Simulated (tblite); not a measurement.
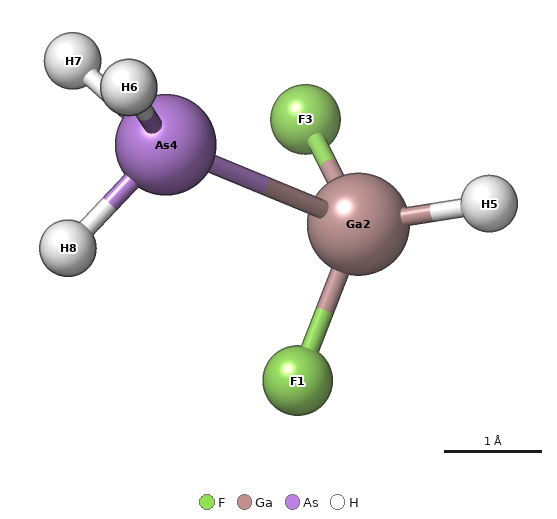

**Figure 1.** The starting structure (ball-and-stick view, seen at a tilt; atoms are numbered from 1 in the order of the input). Sticks mark near contacts. Bond lengths as drawn: As–Ga 2.79 Å, As–H 1.49 to 1.50 Å, F–Ga 1.75 Å and Ga–H 1.50 Å.

# Geometry relaxation, with input and output: GaAsH4F2 (part 1 of 2)

The run: geometry relaxation of GaAsH4F2. Method and program: GFN2-xTB, R-SCC (tblite 0.8.0).

The geometry comes from this level: GFN2-xTB.

**Input (run.py)**
```python
"""GFN2-xTB geometry optimisation"""
import json
import numpy as np
from tblite.interface import Calculator
from tblite.interface import symbols_to_numbers
from scipy.optimize import minimize

symbols = list(map(str, np.loadtxt("start.xyz", skiprows=2, usecols=0, dtype=str, ndmin=1)))
numbers = np.array(symbols_to_numbers(symbols))
positions = np.loadtxt("start.xyz", skiprows=2, usecols=(1, 2, 3), ndmin=2) / 0.52917721

xtb = Calculator("GFN2-xTB", numbers, positions, charge=0, uhf=0)
xtb.set("verbosity", 0)
xtb.set("accuracy", 0.01)
last, frames, energies, grads = [None], [], [], []

def fun(x):
    xtb.update(x.reshape(-1, 3))
    last[0] = xtb.singlepoint(last[0])
    return float(last[0].get('energy')), last[0].get('gradient').ravel()

def show(x):
    e, g = fun(x)
    frames.append(x.reshape(-1, 3).tolist())
    energies.append(e)
    grads.append(g.reshape(-1, 3).tolist())
    print(f"{len(energies) - 1:4d} {e:16.9f} {np.abs(g).max():12.3e} {np.linalg.norm(g):12.3e}")

print("step      energy/Eh       max grad     grad norm")
show(positions.ravel())
opt = minimize(fun, positions.ravel(), jac=True, method="BFGS", callback=show, options={"gtol": 3e-05, "maxiter": 500})
print("converged:", opt.success, "-", opt.message)
fun(opt.x)
result = last[0]
final = opt.x.reshape(-1, 3)
print("final geometry (angstrom)")
for s, p in zip(symbols, final * 0.529177210903):
    print(f"{s:<2} {p[0]:12.6f} {p[1]:12.6f} {p[2]:12.6f}")
print(f"Total energy: {result.get('energy'):.8f} Eh")
eps = np.atleast_2d(result.get("orbital-energies")) * 27.211386
occ = np.atleast_2d(result.get("orbital-occupations"))
filled = occ.sum(axis=0) if eps.shape[0] == 1 else occ[0]
homo = np.nonzero(filled > 0.5)[0].max()
print("  MO   occupation   energy/eV")
for i in range(max(0, homo - 4), min(eps.shape[1], homo + 5)):
    print(f"{i + 1:4d} {filled[i]:10.4f} {eps[0, i]:12.4f}")
mu = result.get("dipole") * 2.541746
print(f"dipole: {np.linalg.norm(mu):.4f} D, components " + " ".join(f"{c:.4f}" for c in mu))
q = result.get("charges")
print("Charges:", " ".join(f"{s}{i + 1}={c:+.4f}" for i, (s, c) in enumerate(zip(symbols, q))))
out = {k: np.asarray(result.get(k)).tolist() for k in ("energy", "gradient", "charges", "dipole", "orbital-energies", "orbital-occupations")}
out.update(symbols=symbols, positions=(positions * 0.529177210903).tolist(), final=final.tolist(), frames=frames, step_energies=energies, grads=grads, success=bool(opt.success))
json.dump(out, open("results.json", "w"))
```

**File start.xyz**
```
8

F      0.748040    -1.785190     1.328850
Ga     1.473750    -0.456700     0.458680
F      1.862210    -0.751040    -1.217580
As    -1.019070     0.617250    -0.197390
H      2.304240     0.528230     1.223420
H     -1.972400     1.778570    -0.151410
H     -1.295130     0.394970    -1.644460
H     -2.101640    -0.326090     0.199900
```

Command:
```bash
python run.py
```

**Log**
```
step      energy/Eh       max grad     grad norm
   0    -15.192551315    3.165e-04    6.259e-04
   1    -15.192551687    3.007e-04    5.669e-04
   2    -15.192552368    2.669e-04    4.766e-04
   3    -15.192553459    2.360e-04    4.017e-04
   4    -15.192554295    2.501e-04    5.047e-04
   5    -15.192554545    1.975e-04    4.624e-04
   6    -15.192554927    1.230e-04    3.139e-04
   7    -15.192555158    9.222e-05    2.368e-04
   8    -15.192555236    1.077e-04    2.509e-04
   9    -15.192555371    1.242e-04    2.730e-04
  10    -15.192555597    1.274e-04    3.053e-04
  11    -15.192555923    1.747e-04    3.557e-04
  12    -15.192556179    1.867e-04    3.787e-04
  13    -15.192556467    1.595e-04    3.989e-04
  14    -15.192556831    1.738e-04    4.481e-04
  15    -15.192557303    2.219e-04    5.087e-04
  16    -15.192557906    2.386e-04    5.270e-04
  17    -15.192558486    2.301e-04    4.704e-04
  18    -15.192558905    2.101e-04    4.225e-04
  19    -15.192559240    1.981e-04    4.376e-04
  20    -15.192559682    2.226e-04    4.929e-04
  21    -15.192560342    2.402e-04    5.442e-04
  22    -15.192561074    2.000e-04    5.140e-04
  23    -15.192561591    2.017e-04    4.354e-04
  24    -15.192561914    1.577e-04    4.113e-04
  25    -15.192562272    2.075e-04    4.528e-04
  26    -15.192562843    2.782e-04    5.613e-04
  27    -15.192563746    3.109e-04    7.048e-04
  28    -15.192565046    4.025e-04    8.111e-04
  29    -15.192566122    3.457e-04    7.018e-04
  30    -15.192566860    2.076e-04    4.348e-04
  31    -15.192567137    1.184e-04    2.700e-04
  32    -15.192567265    1.020e-04    2.313e-04
  33    -15.192567372    1.221e-04    2.484e-04
  34    -15.192567522    1.345e-04    2.930e-04
  35    -15.192567757    1.948e-04    3.395e-04
  36    -15.192568099    2.050e-04    3.428e-04
  37    -15.192568375    1.275e-04    2.559e-04
  38    -15.192568505    8.325e-05    1.687e-04
  39    -15.192568551    7.016e-05    1.519e-04
  40    -15.192568599    9.125e-05    1.627e-04
  41    -15.192568678    1.147e-04    1.956e-04
  42    -15.192568814    1.389e-04    2.482e-04
  43    -15.192569036    1.588e-04    3.127e-04
  44    -15.192569341    1.647e-04    3.546e-04
  45    -15.192569518    1.390e-04    2.810e-04
  46    -15.192569629    6.054e-05    1.377e-04
  47    -15.192569657    3.835e-05    7.589e-05
  48    -15.192569667    3.548e-05    6.732e-05
  49    -15.192569677    3.096e-05    7.227e-05
  50    -15.192569691    3.503e-05    8.189e-05
  51    -15.192569709    3.455e-05    8.223e-05
  52    -15.192569726    2.551e-05    6.301e-05
converged: True - Optimization terminated successfully.
final geometry (angstrom)
F      0.715956    -1.772656     1.320562
Ga     1.465998    -0.453105     0.456119
F      1.836839    -0.732553    -1.227588
As    -1.013177     0.642660    -0.180897
H      2.325946     0.503471     1.224259
H     -2.011674     1.767304    -0.180961
H     -1.256230     0.381061    -1.626843
H     -2.063659    -0.336181     0.215359
Total energy: -15.19256973 Eh
  MO   occupation   energy/eV
   9     2.0000     -13.1797
  10     2.0000     -13.0853
  11     2.0000     -12.8798
  12     2.0000     -12.6781
  13     2.0000     -12.4513
  14     0.0000      -6.6513
  15     0.0000      -6.0185
  16     0.0000      -4.4569
  17     0.0000      -3.5032
dipole: 4.3954 D, components -2.4942 3.5992 0.3790
Charges: F1=-0.2720 Ga2=+0.1848 F3=-0.2719 As4=+0.1830 H5=+0.0550 H6=+0.0384 H7=+0.0414 H8=+0.0414
```

**Trajectory as extended XYZ (Å, eV, eV/Å), 26 of the 53 frames kept, from step=0 to step=52**
```
8
Properties=species:S:1:pos:R:3:forces:R:3 step=0 energy=-413.41038
F     0.7480   -1.7852    1.3289   -0.0045   0.0001   0.0042
Ga    1.4737   -0.4567    0.4587   -0.0026  -0.0006   0.0040
F     1.8622   -0.7510   -1.2176    0.0014   0.0036  -0.0088
As   -1.0191    0.6172   -0.1974    0.0090  -0.0009   0.0162
H     2.3042    0.5282    1.2234    0.0024  -0.0019  -0.0006
H    -1.9724    1.7786   -0.1514   -0.0009   0.0011  -0.0163
H    -1.2951    0.3950   -1.6445   -0.0095   0.0059   0.0061
H    -2.1016   -0.3261    0.1999    0.0045  -0.0073  -0.0049
8
Properties=species:S:1:pos:R:3:forces:R:3 step=2 energy=-413.41041
F     0.7479   -1.7852    1.3290   -0.0043   0.0004   0.0040
Ga    1.4737   -0.4567    0.4588   -0.0010  -0.0017   0.0002
F     1.8622   -0.7509   -1.2179    0.0004   0.0043  -0.0047
As   -1.0188    0.6172   -0.1969    0.0033   0.0004   0.0088
H     2.3043    0.5282    1.2234    0.0024  -0.0019  -0.0006
H    -1.9724    1.7786   -0.1520    0.0005  -0.0004  -0.0137
H    -1.2954    0.3952   -1.6442   -0.0061   0.0054   0.0095
H    -2.1015   -0.3263    0.1997    0.0048  -0.0064  -0.0036
8
Properties=species:S:1:pos:R:3:forces:R:3 step=4 energy=-413.41046
F     0.7472   -1.7851    1.3296   -0.0032   0.0022   0.0024
Ga    1.4735   -0.4570    0.4590    0.0036  -0.0043  -0.0080
F     1.8623   -0.7503   -1.2187   -0.0024   0.0056   0.0062
As   -1.0181    0.6172   -0.1952   -0.0106   0.0040  -0.0096
H     2.3047    0.5279    1.2233    0.0014  -0.0032  -0.0011
H    -1.9724    1.7786   -0.1542    0.0022  -0.0030  -0.0038
H    -1.2965    0.3960   -1.6429    0.0046   0.0019   0.0129
H    -2.1008   -0.3274    0.1991    0.0044  -0.0031   0.0012
8
Properties=species:S:1:pos:R:3:forces:R:3 step=6 energy=-413.41048
F     0.7468   -1.7850    1.3299   -0.0024   0.0033   0.0010
Ga    1.4735   -0.4572    0.4588    0.0031  -0.0033  -0.0039
F     1.8623   -0.7498   -1.2189   -0.0019   0.0046   0.0040
As   -1.0182    0.6174   -0.1949   -0.0063   0.0032  -0.0053
H     2.3049    0.5276    1.2232    0.0006  -0.0043  -0.0018
H    -1.9724    1.7785   -0.1552   -0.0014  -0.0006  -0.0003
H    -1.2967    0.3964   -1.6420    0.0057  -0.0010   0.0036
H    -2.1003   -0.3279    0.1990    0.0026  -0.0019   0.0027
8
Properties=species:S:1:pos:R:3:forces:R:3 step=8 energy=-413.41049
F     0.7465   -1.7848    1.3301   -0.0021   0.0033   0.0003
Ga    1.4737   -0.4575    0.4585    0.0008  -0.0014   0.0020
F     1.8622   -0.7494   -1.2188   -0.0007   0.0030  -0.0015
As   -1.0184    0.6176   -0.1949    0.0014   0.0014   0.0031
H     2.3050    0.5273    1.2231    0.0008  -0.0042  -0.0017
H    -1.9724    1.7784   -0.1557   -0.0053   0.0020   0.0007
H    -1.2966    0.3965   -1.6414    0.0041  -0.0029  -0.0055
H    -2.1000   -0.3282    0.1990    0.0009  -0.0011   0.0027
8
Properties=species:S:1:pos:R:3:forces:R:3 step=10 energy=-413.41050
F     0.7462   -1.7844    1.3303   -0.0028   0.0011   0.0009
Ga    1.4739   -0.4578    0.4584   -0.0023   0.0005   0.0038
F     1.8620   -0.7488   -1.2187    0.0003   0.0015  -0.0060
As   -1.0187    0.6179   -0.1949    0.0053   0.0000   0.0060
H     2.3051    0.5267    1.2229    0.0029  -0.0021   0.0001
H    -1.9728    1.7785   -0.1559   -0.0066   0.0016   0.0000
H    -1.2961    0.3964   -1.6414    0.0025  -0.0029  -0.0063
H    -2.0997   -0.3285    0.1993    0.0007   0.0003   0.0015
8
Properties=species:S:1:pos:R:3:forces:R:3 step=12 energy=-413.41051
F     0.7451   -1.7834    1.3308   -0.0043  -0.0038   0.0023
Ga    1.4742   -0.4585    0.4583   -0.0068   0.0039   0.0019
F     1.8617   -0.7474   -1.2190    0.0010  -0.0009  -0.0096
As   -1.0189    0.6186   -0.1944    0.0056  -0.0005   0.0027
H     2.3057    0.5253    1.2224    0.0072   0.0024   0.0041
H    -1.9741    1.7787   -0.1567   -0.0059  -0.0028  -0.0001
H    -1.2949    0.3960   -1.6413    0.0020  -0.0023  -0.0008
H    -2.0988   -0.3293    0.1999    0.0013   0.0040  -0.0005
8
Properties=species:S:1:pos:R:3:forces:R:3 step=15 energy=-413.41055
F     0.7425   -1.7822    1.3321   -0.0033  -0.0042   0.0001
Ga    1.4739   -0.4593    0.4583   -0.0037   0.0060  -0.0074
F     1.8612   -0.7449   -1.2208   -0.0026  -0.0013   0.0022
As   -1.0186    0.6199   -0.1930   -0.0052   0.0044  -0.0101
H     2.3077    0.5230    1.2220    0.0063   0.0011   0.0039
H    -1.9770    1.7786   -0.1585    0.0007  -0.0114   0.0015
H    -1.2927    0.3952   -1.6408    0.0051  -0.0015   0.0110
H    -2.0970   -0.3303    0.2008    0.0027   0.0067  -0.0012
8
Properties=species:S:1:pos:R:3:forces:R:3 step=17 energy=-413.41058
F     0.7397   -1.7814    1.3333    0.0012   0.0031  -0.0067
Ga    1.4732   -0.4595    0.4578    0.0009   0.0059  -0.0050
F     1.8605   -0.7426   -1.2226   -0.0059  -0.0011   0.0118
As   -1.0185    0.6214   -0.1925   -0.0030   0.0058  -0.0042
H     2.3103    0.5210    1.2221   -0.0005  -0.0057  -0.0014
H    -1.9801    1.7776   -0.1599    0.0022  -0.0105  -0.0002
H    -1.2900    0.3941   -1.6400    0.0027  -0.0015   0.0071
H    -2.0950   -0.3306    0.2016    0.0023   0.0040  -0.0015
8
Properties=species:S:1:pos:R:3:forces:R:3 step=19 energy=-413.41060
F     0.7380   -1.7806    1.3337    0.0034   0.0066  -0.0102
Ga    1.4728   -0.4593    0.4573   -0.0012   0.0050   0.0036
F     1.8598   -0.7412   -1.2230   -0.0054  -0.0026   0.0075
As   -1.0187    0.6226   -0.1925    0.0075   0.0010   0.0081
H     2.3118    0.5194    1.2220   -0.0020  -0.0065  -0.0024
H    -1.9820    1.7765   -0.1604   -0.0022  -0.0032  -0.0031
H    -1.2879    0.3931   -1.6394   -0.0017  -0.0014  -0.0016
H    -2.0938   -0.3304    0.2023    0.0016   0.0011  -0.0020
8
Properties=species:S:1:pos:R:3:forces:R:3 step=21 energy=-413.41063
F     0.7358   -1.7790    1.3335    0.0025   0.0048  -0.0103
Ga    1.4723   -0.4589    0.4568   -0.0056   0.0026   0.0096
F     1.8584   -0.7394   -1.2230   -0.0039  -0.0051  -0.0025
As   -1.0184    0.6244   -0.1917    0.0123  -0.0059   0.0115
H     2.3139    0.5165    1.2217    0.0017  -0.0001   0.0018
H    -1.9849    1.7748   -0.1618   -0.0067   0.0065  -0.0047
H    -1.2852    0.3918   -1.6384   -0.0026  -0.0004  -0.0045
H    -2.0918   -0.3304    0.2029    0.0022  -0.0022  -0.0009
8
Properties=species:S:1:pos:R:3:forces:R:3 step=23 energy=-413.41066
F     0.7327   -1.7767    1.3329   -0.0007  -0.0009  -0.0076
Ga    1.4710   -0.4581    0.4566   -0.0029   0.0010   0.0049
F     1.8562   -0.7370   -1.2236   -0.0045  -0.0060  -0.0043
As   -1.0172    0.6267   -0.1898    0.0002  -0.0052  -0.0003
H     2.3170    0.5127    1.2215    0.0048   0.0065   0.0060
H    -1.9892    1.7727   -0.1644   -0.0034   0.0104  -0.0030
H    -1.2819    0.3903   -1.6368    0.0026   0.0007   0.0013
H    -2.0887   -0.3306    0.2037    0.0039  -0.0065   0.0030
8
Properties=species:S:1:pos:R:3:forces:R:3 step=25 energy=-413.41068
F     0.7316   -1.7760    1.3322   -0.0029  -0.0044  -0.0047
Ga    1.4704   -0.4575    0.4569    0.0046   0.0034  -0.0025
F     1.8552   -0.7366   -1.2241   -0.0061  -0.0045   0.0021
As   -1.0166    0.6272   -0.1890   -0.0107   0.0034  -0.0062
H     2.3184    0.5117    1.2218    0.0024   0.0051   0.0045
H    -1.9908    1.7724   -0.1657    0.0033   0.0046  -0.0011
H    -1.2807    0.3898   -1.6360    0.0057   0.0002   0.0031
H    -2.0874   -0.3309    0.2039    0.0037  -0.0079   0.0048
```

Run time: the tblite run behind this (8 atoms in its input) took 1.5 s of wall time on one thread of Intel Xeon at 2.5 GHz (Skylake/Cascade Lake). The host was shared, so the time is rough.
